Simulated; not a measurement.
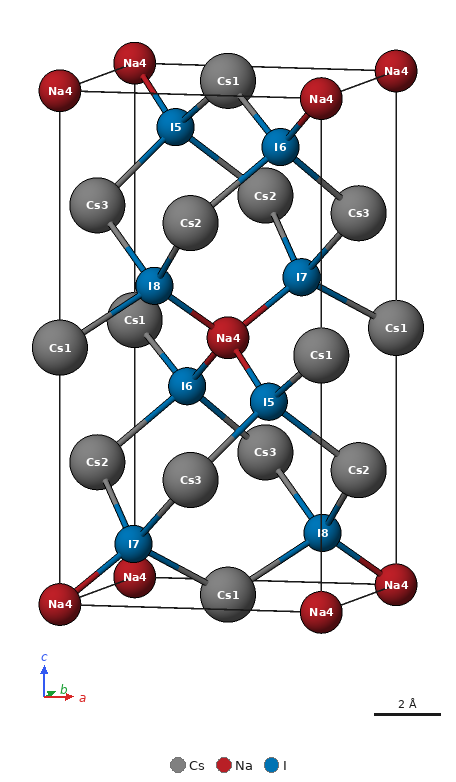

Fig. 1: The input geometry (ball-and-stick view of the cell 2 times as large as that of the calculation, set on its symmetry axes, seen slightly off an axis; atoms are numbered from 1 in the order of the input). An atom can appear more than once, as a periodic image. Near neighbours in the periodic cell (some may lie outside the picture): Cs has 4 I at 3.69 to 3.72 Å; Na has 4 I at 3.09 Å; I has 3 Cs at 3.69 to 3.72 Å and 1 Na at 3.09 Å.

## Cs3NaI4: geometry relaxation (part 1 of 2)

Cs3NaI4 (I-42m, 8 atoms in the cell), computed with DFT, r2SCAN+rVV10, plane waves, PAW.

The structure was built on a prototype by a generator; it need not be a known phase. The run did not end well. The geometry comes from this level: PBEsol. Figures and captions count atoms from 1; the log counts them from 0 in places.

### The input
```yaml
crystal:
  lattice:
    - [-4.1450455712, 4.1450455712, 7.8782796511]
    - [4.1450455712, -4.1450455712, 7.8782796511]
    - [4.1450455712, 4.1450455712, -7.8782796511]
  atoms:
    - { symbol: Cs, position: [0.5, 0.5, 0.0] }
    - { symbol: Cs, position: [0.75, 0.25, 0.5] }
    - { symbol: Cs, position: [0.25, 0.75, 0.5] }
    - { symbol: Na, position: [0.0, 0.0, 0.0] }
    - { symbol: I, position: [0.6717019221, 0.109458455, 0.0] }
    - { symbol: I, position: [0.109458455, 0.6717019221, 0.0] }
    - { symbol: I, position: [0.3282980779, 0.3282980779, 0.4377565329] }
    - { symbol: I, position: [0.890541545, 0.890541545, 0.5622434671] }
kpoints:
  mp_grid: { grid: [4, 4, 4] }
hamiltonian:
  xc: r2scan
  dispersion: rvv10
scf:
  occupations: { method: fermi_dirac, width: 0.03 }
relax:
  f_tol: 0.01
  cell: {}
  max_steps: 120
output:
  write_density: true
  write_potential: true
  elf: true
  volumetric_format: npy
```

Run as:
```bash
dft run input.yaml --threads 4 --pin off --max-ram 4608MiB --backend cpu --events-out ev --progress --plain --runs-dir out
```

### The program's output
```
Engine: dft, x86_64-unknown-linux-gnu
Pseudopotentials: kind: paw
Pseudopotential: Cs, paw, valence charge 9, recommended cutoff 500 eV (meta_gga), Cs.paw
Pseudopotential: Na, paw, valence charge 9, recommended cutoff 500 eV (meta_gga), Na.paw
Pseudopotential: I, paw, valence charge 17, recommended cutoff 500 eV (meta_gga), I.paw
Functional definition: r2SCAN+rVV10
  parameter k0 = 0.174
  parameter k1 = 0.065
  parameter a1 = 4.9479
  exchange = r2scan_x(k0 = k0, k1 = k1, a1 = a1)
  correlation = r2scan_c + rvv10(11.95, 0.0093)
Crystal: 8 atoms, lattice volume = 541.440 Å³
Basis set: ecut = 500 eV, 13769 PW (Γ), exchange–correlation on 324×324×324 points (64 copies of the dense FFT grid, shifted against one another)
Bands: 63, of which v1, the nominal top of the filled ones, is band 52 counted from 1 (51 counted from 0)
Symmetry: 8 space group operations
Space group: I-42m (ITA 121), of the structure as read, at distance tolerance 8.2e-5 Å
k-points: 13 of 64 (time reversal used)
Non-local potential: Cs, projectors of the file, l = 0: 3, l = 1: 2, l = 2: 2, l = 3: 2
Non-local potential: Na, projectors of the file, l = 0: 3, l = 1: 2, l = 2: 1
Non-local potential: I, projectors of the file, l = 0: 2, l = 1: 2, l = 2: 2, l = 3: 2
PAW form: soft (Blöchl's): semilocal exchange-correlation on the pseudo side does not see the compensation charge
rVV10 density: all electrons in the spheres
PAW frozen core: Cs, regenerated for the run's functional (the file was generated under x = pbe(κ = 0.804, μ = 0.2195149727645171), c = pbe(β = 0.06672455060314922))
PAW frozen core: Na, regenerated for the run's functional (the file was generated under x = pbe(κ = 0.804, μ = 0.2195149727645171), c = pbe(β = 0.06672455060314922))
PAW frozen core: I, regenerated for the run's functional (the file was generated under x = pbe(κ = 0.804, μ = 0.2195149727645171), c = pbe(β = 0.06672455060314922))
PAW one-centre angular grid: Cs, 302 points (default); XC on 160 Gauss nodes
PAW one-centre angular grid: Na, 302 points (default); XC on 339 of its mesh's 2595 points in the sphere
PAW one-centre angular grid: I, 590 points (default); XC on 160 Gauss nodes
Initial density: superposition of atomic densities (neutral atoms: chi_scale 0, normalization atom), corrected by the library's trained network
Initial wavefunctions: pseudopotential atomic-orbital guess
Functional: x = r2scan, c = r2scan + rvv10(b = 11.95, C = 0.0093); τ floored in thin density (d = 2e-4 eV/Å³)
SCF iter   1: F=—  HF=-48654.993697 eV  |F-HF|=—  |Δ(HF+E_count)|=         —  Δρ=2.76e-3  dr2=4.64e-2  dr2_τ=2.67e-3  ethr=1.77e-3  ⟨swp⟩=13.0  Hψ=4286  notcnv=0  defer=4
preconditioner: auto → Resta (q_TF=auto, 2.072 Å⁻¹)  ε∞=2.1  [insulator: Δε(μ)=4.131 eV  Ē_g=10.557 eV  σ=0.030 eV  W_gap=1.00  n_scr=68 (ndim 8)  ℏωp=11.3 eV  f_vac=0.341  D(μ)=0.00/eV (n_scr^D=0)  ε∞_Penn≈2.1]
SCF iter   2: F=—  HF=-48655.034644 eV  |F-HF|=—  |Δ(HF+E_count)|=   4.09e-2  Δρ=1.03e-3  dr2=7.26e-3  dr2_τ=5.15e-4  ethr=4.46e-5  ⟨swp⟩=4.1  Hψ=1868  notcnv=0  defer=62
SCF iter   3: F=—  HF=-48655.036906 eV  |F-HF|=—  |Δ(HF+E_count)|=   2.26e-3  Δρ=2.74e-4  dr2=4.66e-4  dr2_τ=4.29e-5  ethr=6.98e-6  ⟨swp⟩=3.0  Hψ=1359  notcnv=0  defer=62
SCF iter   4: F=—  HF=-48655.037444 eV  |F-HF|=—  |Δ(HF+E_count)|=   5.38e-4  Δρ=7.37e-5  dr2=4.84e-5  dr2_τ=1.37e-6  ethr=4.48e-7  ⟨swp⟩=2.0  Hψ=1201  notcnv=0  defer=62
SCF iter   5: F=—  HF=-48655.037643 eV  |F-HF|=—  |Δ(HF+E_count)|=   1.99e-4  Δρ=2.13e-5  dr2=3.70e-6  dr2_τ=9.76e-8  ethr=4.65e-8  ⟨swp⟩=3.0  Hψ=1487  notcnv=0  defer=62
SCF iter   6: F=—  HF=-48655.037645 eV  |F-HF|=—  |Δ(HF+E_count)|=   2.47e-6  Δρ=6.24e-6  dr2=3.68e-7  dr2_τ=1.17e-8  ethr=3.56e-9  ⟨swp⟩=2.0  Hψ=1424  notcnv=0  defer=62
SCF iter   7: F=-48655.037646 eV  HF=-48655.037646 eV  |F-HF|=2.46e-8  |Δ(HF+E_count)|=   5.54e-7  Δρ=1.42e-6  dr2=2.36e-8  dr2_τ=3.58e-10  ethr=9.62e-11  ⟨swp⟩=9.2  Hψ=5048  notcnv=0
SCF 1 converged in 7 iterations: F = -48655.037646 eV  dr2 = 2.36e-8
  greatest PAW one-centre occupation: 1.000 electrons in one spin orbital (limit 2), on the Na atom at site 3 (counted from 0), in its partial waves of l = 0
relax step   1: F+E_penalty+E_count = -48655.03764604 eV  Δ(F+E_penalty+E_count) = +0.000e0 eV  max|allowed force component| = 5.086e-2 eV/Å  Δτ_max = 0.0000 Å  P = +0.075 GPa  Ω = 541.440 Å³  (7 SCF iters, dr2 threshold 1.00e-7 eV, accepted)
Crystal: 8 atoms, lattice volume = 543.698 Å³
Basis set: ecut = 500 eV, 13801 PW (Γ), exchange–correlation on 324×324×324 points (64 copies of the dense FFT grid, shifted against one another)
rVV10 density: all electrons in the spheres
Initial density: handed on by an earlier stage of this run
Initial wavefunctions: those handed on with the density
iter 1 solved again at ethr=1.56e-6 eV; its pass at ethr=3.10e-3 eV (dr2=1.62e-3 eV) is discarded
SCF iter   1: F=—  HF=-48655.039157 eV  |F-HF|=—  |Δ(HF+E_count)|=         —  Δρ=6.05e-4  dr2=2.20e-3  dr2_τ=8.50e-3  ethr=1.56e-6  ⟨swp⟩=3.7  Hψ=4426  notcnv=0
preconditioner: auto → Resta (q_TF=auto, 2.071 Å⁻¹)  ε∞=2.2  [insulator: Δε(μ)=4.009 eV  Ē_g=10.478 eV  σ=0.030 eV  W_gap=1.00  n_scr=68 (ndim 8)  ℏωp=11.3 eV  f_vac=0.345  D(μ)=0.00/eV (n_scr^D=0)  ε∞_Penn≈2.2]
SCF iter   2: F=—  HF=-48655.043133 eV  |F-HF|=—  |Δ(HF+E_count)|=   3.98e-3  Δρ=3.35e-4  dr2=2.78e-4  dr2_τ=5.13e-6  ethr=1.56e-6  ⟨swp⟩=2.3  Hψ=1630  notcnv=0
SCF iter   3: F=—  HF=-48655.043226 eV  |F-HF|=—  |Δ(HF+E_count)|=   9.31e-5  Δρ=1.56e-4  dr2=7.10e-5  dr2_τ=1.21e-6  ethr=2.68e-7  ⟨swp⟩=1.2  Hψ=822  notcnv=0
SCF iter   4: F=—  HF=-48655.043378 eV  |F-HF|=—  |Δ(HF+E_count)|=   1.52e-4  Δρ=5.69e-5  dr2=9.74e-6  dr2_τ=1.39e-7  ethr=6.83e-8  ⟨swp⟩=2.0  Hψ=875  notcnv=0
SCF iter   5: F=—  HF=-48655.043381 eV  |F-HF|=—  |Δ(HF+E_count)|=   3.10e-6  Δρ=1.01e-5  dr2=3.51e-7  dr2_τ=6.69e-9  ethr=9.37e-9  ⟨swp⟩=2.0  Hψ=1222  notcnv=0
SCF iter   6: F=-48655.043381 eV  HF=-48655.043381 eV  |F-HF|=6.11e-9  |Δ(HF+E_count)|=   2.00e-7  Δρ=1.19e-6  dr2=9.89e-9  dr2_τ=3.09e-10  ethr=1.55e-10  ⟨swp⟩=9.8  Hψ=5238  notcnv=0
SCF 2 converged in 6 iterations: F = -48655.043381 eV  dr2 = 9.89e-9
relax step   2: F+E_penalty+E_count = -48655.04338124 eV  Δ(F+E_penalty+E_count) = -5.735e-3 eV  max|allowed force component| = 2.826e-2 eV/Å  Δτ_max = 0.0173 Å  P = +0.032 GPa  Ω = 543.698 Å³  energy of the carried Pulay correction = -1.094e-4 eV  (6 SCF iters, dr2 threshold 1.62e-7 eV, accepted)
Crystal: 8 atoms, lattice volume = 545.756 Å³
Basis set: ecut = 500 eV, 13849 PW (Γ), exchange–correlation on 324×324×324 points (64 copies of the dense FFT grid, shifted against one another)
rVV10 density: all electrons in the spheres
iter 1 solved again at ethr=2.96e-6 eV; its pass at ethr=3.10e-3 eV (dr2=3.08e-3 eV) is discarded
SCF iter   1: F=—  HF=-48655.038840 eV  |F-HF|=—  |Δ(HF+E_count)|=         —  Δρ=8.17e-4  dr2=3.91e-3  dr2_τ=1.55e-2  ethr=2.96e-6  ⟨swp⟩=3.6  Hψ=4426  notcnv=0
preconditioner: auto → Resta (q_TF=auto, 2.070 Å⁻¹)  ε∞=2.2  [insulator: Δε(μ)=3.998 eV  Ē_g=10.477 eV  σ=0.030 eV  W_gap=1.00  n_scr=84 (ndim 8)  ℏωp=11.2 eV  f_vac=0.345  D(μ)=0.00/eV (n_scr^D=0)  ε∞_Penn≈2.2]
SCF iter   2: F=—  HF=-48655.046257 eV  |F-HF|=—  |Δ(HF+E_count)|=   7.42e-3  Δρ=4.52e-4  dr2=4.79e-4  dr2_τ=9.81e-6  ethr=2.96e-6  ⟨swp⟩=3.0  Hψ=1701  notcnv=0
SCF iter   3: F=—  HF=-48655.046453 eV  |F-HF|=—  |Δ(HF+E_count)|=   1.96e-4  Δρ=2.08e-4  dr2=1.22e-4  dr2_τ=2.22e-6  ethr=4.60e-7  ⟨swp⟩=1.2  Hψ=822  notcnv=0
SCF iter   4: F=—  HF=-48655.046500 eV  |F-HF|=—  |Δ(HF+E_count)|=   4.69e-5  Δρ=4.14e-5  dr2=6.24e-6  dr2_τ=8.20e-8  ethr=1.17e-7  ⟨swp⟩=2.0  Hψ=959  notcnv=0
SCF iter   5: F=—  HF=-48655.046637 eV  |F-HF|=—  |Δ(HF+E_count)|=   1.37e-4  Δρ=5.66e-6  dr2=1.65e-7  dr2_τ=3.41e-9  ethr=6.00e-9  ⟨swp⟩=2.0  Hψ=1222  notcnv=0
SCF iter   6: F=-48655.046637 eV  HF=-48655.046637 eV  |F-HF|=8.80e-9  |Δ(HF+E_count)|=   1.42e-7  Δρ=1.18e-6  dr2=8.05e-9  dr2_τ=2.58e-10  ethr=4.80e-11  ⟨swp⟩=9.8  Hψ=5230  notcnv=0
SCF 3 converged in 6 iterations: F = -48655.046637 eV  dr2 = 8.05e-9
relax step   3: F+E_penalty+E_count = -48655.04663732 eV  Δ(F+E_penalty+E_count) = -3.256e-3 eV  max|allowed force component| = 4.182e-3 eV/Å  Δτ_max = 0.0232 Å  P = -0.009 GPa  Ω = 545.756 Å³  energy of the carried Pulay correction = -2.087e-4 eV  (6 SCF iters, dr2 threshold 4.99e-8 eV, accepted)
Crystal: 8 atoms, lattice volume = 545.950 Å³
Basis set: ecut = 500 eV, 13809 PW (Γ), exchange–correlation on 324×324×324 points (64 copies of the dense FFT grid, shifted against one another)
rVV10 density: all electrons in the spheres
iter 1 solved again at ethr=2.59e-7 eV; its pass at ethr=3.10e-3 eV (dr2=2.69e-4 eV) is discarded
SCF iter   1: F=—  HF=-48655.044413 eV  |F-HF|=—  |Δ(HF+E_count)|=         —  Δρ=2.38e-4  dr2=2.71e-4  dr2_τ=1.32e-3  ethr=2.59e-7  ⟨swp⟩=4.1  Hψ=5024  notcnv=0
preconditioner: auto → Resta (q_TF=auto, 2.070 Å⁻¹)  ε∞=2.1  [insulator: Δε(μ)=3.998 eV  Ē_g=10.484 eV  σ=0.030 eV  W_gap=1.00  n_scr=84 (ndim 8)  ℏωp=11.2 eV  f_vac=0.345  D(μ)=0.00/eV (n_scr^D=0)  ε∞_Penn≈2.1]
SCF iter   2: F=—  HF=-48655.048463 eV  |F-HF|=—  |Δ(HF+E_count)|=   4.05e-3  Δρ=1.24e-4  dr2=5.44e-5  dr2_τ=2.66e-6  ethr=2.59e-7  ⟨swp⟩=2.1  Hψ=1639  notcnv=0
SCF iter   3: F=—  HF=-48655.048518 eV  |F-HF|=—  |Δ(HF+E_count)|=   5.57e-5  Δρ=3.85e-5  dr2=7.07e-6  dr2_τ=2.52e-7  ethr=5.23e-8  ⟨swp⟩=2.0  Hψ=1167  notcnv=0
SCF iter   4: F=—  HF=-48655.048669 eV  |F-HF|=—  |Δ(HF+E_count)|=   1.50e-4  Δρ=7.45e-6  dr2=3.43e-7  dr2_τ=7.83e-9  ethr=6.80e-9  ⟨swp⟩=2.0  Hψ=1183  notcnv=0
SCF iter   5: F=—  HF=-48655.048670 eV  |F-HF|=—  |Δ(HF+E_count)|=   1.15e-6  Δρ=1.64e-6  dr2=1.49e-8  dr2_τ=4.24e-10  ethr=3.30e-10  ⟨swp⟩=2.0  Hψ=1222  notcnv=0
SCF iter   6: F=-48655.048670 eV  HF=-48655.048670 eV  |F-HF|=1.38e-9  |Δ(HF+E_count)|=   2.72e-8  Δρ=4.31e-7  dr2=9.99e-10  dr2_τ=2.54e-11  ethr=8.21e-12  ⟨swp⟩=9.0  Hψ=4555  notcnv=0
SCF 4 converged in 6 iterations: F = -48655.048670 eV  dr2 = 9.99e-10
relax step   4: F+E_penalty+E_count = -48655.04866982 eV  Δ(F+E_penalty+E_count) = -2.033e-3 eV  max|allowed force component| = 3.171e-3 eV/Å  Δτ_max = 0.0036 Å  P = -0.020 GPa  Ω = 545.950 Å³  energy of the carried Pulay correction = -2.180e-4 eV  (6 SCF iters, dr2 threshold 8.54e-9 eV, accepted)
Crystal: 8 atoms, lattice volume = 545.489 Å³
Basis set: ecut = 500 eV, 13833 PW (Γ), exchange–correlation on 324×324×324 points (64 copies of the dense FFT grid, shifted against one another)
rVV10 density: all electrons in the spheres
iter 1 solved again at ethr=3.98e-7 eV; its pass at ethr=3.10e-3 eV (dr2=4.14e-4 eV) is discarded
SCF iter   1: F=—  HF=-48655.048330 eV  |F-HF|=—  |Δ(HF+E_count)|=         —  Δρ=2.32e-4  dr2=3.23e-4  dr2_τ=1.27e-3  ethr=3.98e-7  ⟨swp⟩=3.2  Hψ=4497  notcnv=0
preconditioner: auto → Resta (q_TF=auto, 2.070 Å⁻¹)  ε∞=2.2  [insulator: Δε(μ)=3.991 eV  Ē_g=10.483 eV  σ=0.030 eV  W_gap=1.00  n_scr=84 (ndim 8)  ℏωp=11.2 eV  f_vac=0.345  D(μ)=0.00/eV (n_scr^D=0)  ε∞_Penn≈2.2]
SCF iter   2: F=—  HF=-48655.049662 eV  |F-HF|=—  |Δ(HF+E_count)|=   1.33e-3  Δρ=1.27e-4  dr2=4.00e-5  dr2_τ=1.33e-6  ethr=3.11e-7  ⟨swp⟩=2.0  Hψ=1638  notcnv=0
SCF iter   3: F=—  HF=-48655.049681 eV  |F-HF|=—  |Δ(HF+E_count)|=   1.87e-5  Δρ=5.80e-5  dr2=1.02e-5  dr2_τ=2.44e-7  ethr=3.84e-8  ⟨swp⟩=1.3  Hψ=883  notcnv=0
SCF iter   4: F=—  HF=-48655.049823 eV  |F-HF|=—  |Δ(HF+E_count)|=   1.42e-4  Δρ=1.10e-5  dr2=5.35e-7  dr2_τ=9.21e-9  ethr=9.83e-9  ⟨swp⟩=2.0  Hψ=1181  notcnv=0
SCF iter   5: F=—  HF=-48655.049823 eV  |F-HF|=—  |Δ(HF+E_count)|=   4.81e-7  Δρ=1.65e-6  dr2=1.95e-8  dr2_τ=2.04e-10  ethr=5.15e-10  ⟨swp⟩=2.0  Hψ=1222  notcnv=0
SCF iter   6: F=-48655.049823 eV  HF=-48655.049823 eV  |F-HF|=4.66e-10  |Δ(HF+E_count)|=   2.86e-8  Δρ=4.62e-7  dr2=1.04e-9  dr2_τ=2.17e-11  ethr=1.27e-11  ⟨swp⟩=9.0  Hψ=4608  notcnv=0
SCF 5 converged in 6 iterations: F = -48655.049823 eV  dr2 = 1.04e-9
relax step   5: F+E_penalty+E_count = -48655.04982313 eV  Δ(F+E_penalty+E_count) = -1.153e-3 eV  max|allowed force component| = 9.003e-3 eV/Å  Δτ_max = 0.0060 Å  P = -0.020 GPa  Ω = 545.489 Å³  energy of the carried Pulay correction = -1.958e-4 eV  (6 SCF iters, dr2 threshold 1.32e-8 eV, accepted)
Crystal: 8 atoms, lattice volume = 538.788 Å³
Basis set: ecut = 500 eV, 13643 PW (Γ), exchange–correlation on 324×324×324 points (64 copies of the dense FFT grid, shifted against one another)
rVV10 density: all electrons in the spheres
iter 1 solved again at ethr=1.79e-5 eV; its pass at ethr=3.10e-3 eV (dr2=1.86e-2 eV) is discarded
SCF iter   1: F=—  HF=-48655.230600 eV  |F-HF|=—  |Δ(HF+E_count)|=         —  Δρ=1.91e-3  dr2=1.74e-2  dr2_τ=9.22e-2  ethr=1.79e-5  ⟨swp⟩=4.0  Hψ=5264  notcnv=0
preconditioner: auto → Resta (q_TF=auto, 2.074 Å⁻¹)  ε∞=2.2  [insulator: Δε(μ)=3.939 eV  Ē_g=10.458 eV  σ=0.030 eV  W_gap=1.00  n_scr=68 (ndim 8)  ℏωp=11.3 eV  f_vac=0.337  D(μ)=0.00/eV (n_scr^D=0)  ε∞_Penn≈2.2]
SCF iter   2: F=—  HF=-48655.063554 eV  |F-HF|=—  |Δ(HF+E_count)|=   1.67e-1  Δρ=1.07e-3  dr2=3.12e-3  dr2_τ=1.12e-4  ethr=1.68e-5  ⟨swp⟩=4.5  Hψ=1931  notcnv=0
SCF iter   3: F=—  HF=-48655.065838 eV  |F-HF|=—  |Δ(HF+E_count)|=   2.28e-3  Δρ=2.53e-4  dr2=2.60e-4  dr2_τ=7.60e-6  ethr=3.00e-6  ⟨swp⟩=2.7  Hψ=1469  notcnv=0
SCF iter   4: F=—  HF=-48655.066274 eV  |F-HF|=—  |Δ(HF+E_count)|=   4.36e-4  Δρ=4.90e-5  dr2=1.81e-5  dr2_τ=5.56e-7  ethr=2.50e-7  ⟨swp⟩=2.0  Hψ=1277  notcnv=0
SCF iter   5: F=—  HF=-48655.066290 eV  |F-HF|=—  |Δ(HF+E_count)|=   1.68e-5  Δρ=1.97e-5  dr2=2.24e-6  dr2_τ=7.53e-8  ethr=1.74e-8  ⟨swp⟩=2.0  Hψ=1482  notcnv=0
SCF iter   6: F=—  HF=-48655.066428 eV  |F-HF|=—  |Δ(HF+E_count)|=   1.37e-4  Δρ=5.73e-6  dr2=1.71e-7  dr2_τ=5.59e-9  ethr=2.15e-9  ⟨swp⟩=2.0  Hψ=1482  notcnv=0
SCF iter   7: F=-48655.066428 eV  HF=-48655.066428 eV  |F-HF|=9.75e-9  |Δ(HF+E_count)|=   3.84e-7  Δρ=1.58e-6  dr2=1.24e-8  dr2_τ=4.36e-10  ethr=1.42e-11  ⟨swp⟩=7.1  Hψ=5474  notcnv=0
SCF 6 converged in 7 iterations: F = -48655.066428 eV  dr2 = 1.24e-8
relax step   6: F+E_penalty+E_count = -48655.06642808 eV  Δ(F+E_penalty+E_count) = -1.660e-2 eV  max|allowed force component| = 4.462e-2 eV/Å  Δτ_max = 0.0470 Å  P = -0.012 GPa  Ω = 538.788 Å³  energy of the carried Pulay correction = +1.290e-4 eV  (7 SCF iters, dr2 threshold 1.48e-8 eV, accepted)
Crystal: 8 atoms, lattice volume = 530.189 Å³
Basis set: ecut = 500 eV, 13441 PW (Γ), exchange–correlation on 324×324×324 points (64 copies of the dense FFT grid, shifted against one another)
rVV10 density: all electrons in the spheres
iter 1 solved again at ethr=1.58e-5 eV; its pass at ethr=3.10e-3 eV (dr2=1.65e-2 eV) is discarded
```

Time and hardware: the r2SCAN+rVV10 relaxation behind this (8 atoms in its input) was stopped at its time limit after 7.6 min of wall time on 4 threads of AMD EPYC (Zen 3), with a peak memory of 3.2 GiB. The host was shared, so the time is rough. The program was a development build.
